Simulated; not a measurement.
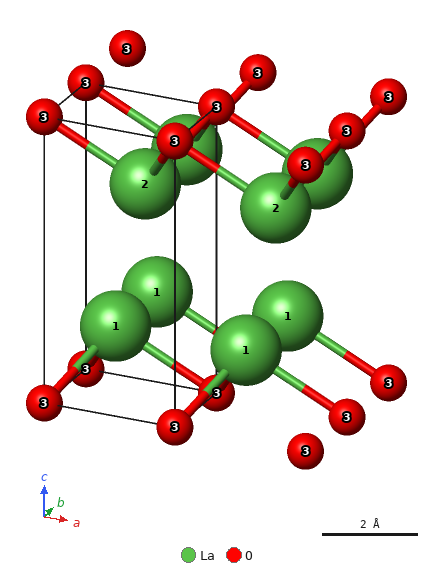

Starting structure of a crystal of La₂O (a generated structure, set up in P-3m1). The picture is a ball-and-stick view of the cell of the calculation, repeated 2 × 2 × 1 with one cell outlined, seen slightly off an axis.

The calculation used an electronic-structure code, DFT PBE, scalar-relativistic, plane waves, PAW.

Input file:
```yaml
crystal:
  lattice:
    - [3.8146888087, 0.0, 0.0]
    - [-1.9073444044, 3.3036174159, 0.0]
    - [0.0, 0.0, 6.1984329035]
  atoms:
    - { symbol: La, position: [0.3333333333, 0.6666666667, 0.2175777737] }
    - { symbol: La, position: [0.6666666667, 0.3333333333, 0.7824222263] }
    - { symbol: O, position: [0.0, 0.0, 0.0] }
basis:
  ecutwfc: 420
kpoints:
  mp_grid: { grid: [15, 15, 8] }
hamiltonian:
  xc: pbe
scf:
  occupations: { method: gaussian, width: 0.1 }
output:
  forces: true
  stress: true
  eigenvalues: true
relax:
  adjacent_minimum: "off"
  f_tol: 0.01
  max_steps: 80
  cell: { stress_tol: 0.05 }
```

Run as
```bash
dft run input.yaml --threads 1 --pin off --max-ram 2048MiB --backend cpu --events-out ev --progress --plain --runs-dir out
```

Predict the outcome.

Answer. Over 3 accepted moves (5 points after the start) the energy falls by 0.5 meV per atom. The largest force component goes from 0.031 to 0.0048 eV/Å. The pressure goes from 0.02 to 0.00 GPa. The line search rejected the trial step at point 1 of the run, counted from 0. At 1 point the geometry stayed and the basis and grid were re-selected for the new cell (energy shift of less than 0.05 meV per atom at most each time). No atom moves by more than 0.005 Å relative to the cell. The drawn cell changes as follows: a = b 3.815 → 3.800 Å (−0.4 %), c 6.198 → 6.249 Å (+0.8 %); the volume changes by +0.1 %. Among the contacts that change: La1–La2 3.482 → 3.497 Å. The space group stays P-3m1 (No. 164).

Final geometry:

```
CELL_PARAMETERS angstrom
3.80010 0.00000 0.00000
-1.90005 3.29099 0.00000
0.00000 0.00000 6.24950
ATOMIC_POSITIONS crystal
La 0.33333 0.66667 0.21786
La 0.66667 0.33333 0.78214
O 0.00000 0.00000 0.00000
```

Cost: the PBE cell relaxation behind this (3 atoms in its input) needed 1.8 min of wall time on one thread of Intel Xeon Platinum 8488C (Sapphire Rapids), with a peak memory of 0.6 GiB. The host was shared, so the time is rough. The program was a development build.
